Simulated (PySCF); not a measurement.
Consider C2H11BS2Si2.

```xyz
18

Si    2.0461    1.8144   -0.5260
S     0.9603    0.3236    0.6259
C     1.6190   -1.2608   -0.0461
B     0.2933   -1.0102   -0.8292
C    -1.0298   -1.7651   -0.3709
S    -2.5931   -1.0652   -1.0466
Si   -2.6010    0.9120   -0.2607
H     1.7150    3.0359    0.1883
H     1.5908    1.8043   -1.9080
H     3.4513    1.4347   -0.4183
H     2.5992   -1.1133   -0.4853
H     1.6581   -1.9798    0.7646
H     0.3290   -0.4886   -1.8807
H    -1.0322   -2.7893   -0.7482
H    -1.1543   -1.8201    0.7118
H    -2.3235    0.8571    1.1704
H    -1.5927    1.7405   -0.9226
H    -3.9443    1.3762   -0.5597
```

Geometry: GFN2-xTB.

All numbers below come from wB97X-D/def2-SVPD, SCF density, gas phase (PySCF 2.14.0).

Question: Predict the electron density and electron localisation function between the atoms.

Answer: C–B (1.56 Å): ρ at the midpoint is about 1.4 e/Å³; the ELF peaks at about 0.95 between the atoms; a shared electron pair.
C–H (1.08 Å): the density is about 2 e/Å³ at the midpoint; the ELF climbs to about 1 towards the hydrogen, as it does in any bond to H; an ordinary covalent bond to hydrogen.

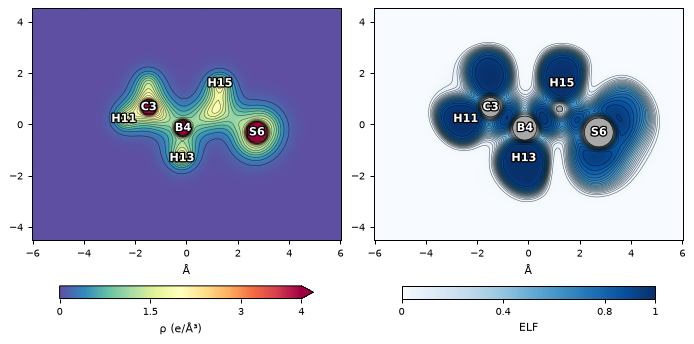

Computed electron density and electron localisation function on the plane of atoms C3, B4 and H13, in this order. Grey discs cover the atomic cores in the ELF map. 

Cost: the TDDFT wB97X-D/def2-SVPD run behind this (18 atoms in its input) took 2.5 min (wall time) on one thread of Arm Neoverse N1, with a peak memory of 1.1 GiB. The host was shared with other jobs.
